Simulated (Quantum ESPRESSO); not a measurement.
# Electron bands of CdI₂

A single layer of CdI₂ with a hexagonal cell, 3.4 Å from its lowest to its highest nuclei; a = 4.335 Å in the plane. The bands below were computed with PBE in Quantum ESPRESSO (a plane-wave cutoff of 1279 eV). Dots are the computed points. Zero is the top of the valence band.

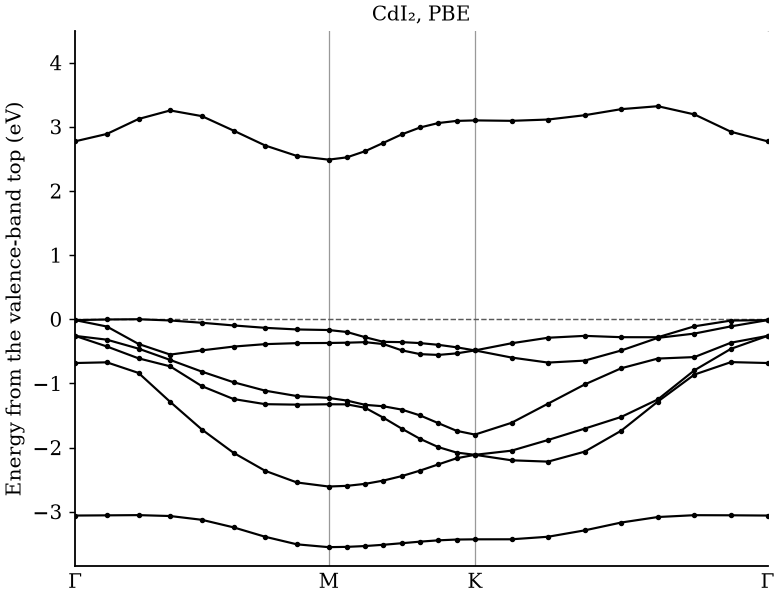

On the lines shown, the highest filled state is between Γ and M (about 25 % of the way from Γ), the lowest empty one at M. That makes an indirect gap of 2.49 eV. Vertical transitions start at 2.66 eV, at M. The top valence bands (5 of them) reach down to −2.6 eV. A gap of 0.4 eV parts them from the next set. PBE as a rule gives too small a gap, so the measured one is probably larger. Spin–orbit coupling is left out.

Wall times in the study that this comes from, which may hold more runs than are used here (Quantum ESPRESSO's pw.x, PBE, CdI2, 3 atoms, cutoff 94 Ry), all on 4 MPI ranks of Arm Neoverse V1, shared host:

| run | k-mesh | wall time |
| --- | --- | --- |
| SCF | 9×9×1 | 94 s |
| bands at fixed density | – | 46 s |

Each time is that of one step. Some steps read the files of earlier runs, which need not all be listed here.

[This study's Quantum ESPRESSO runs used version 7.5.]
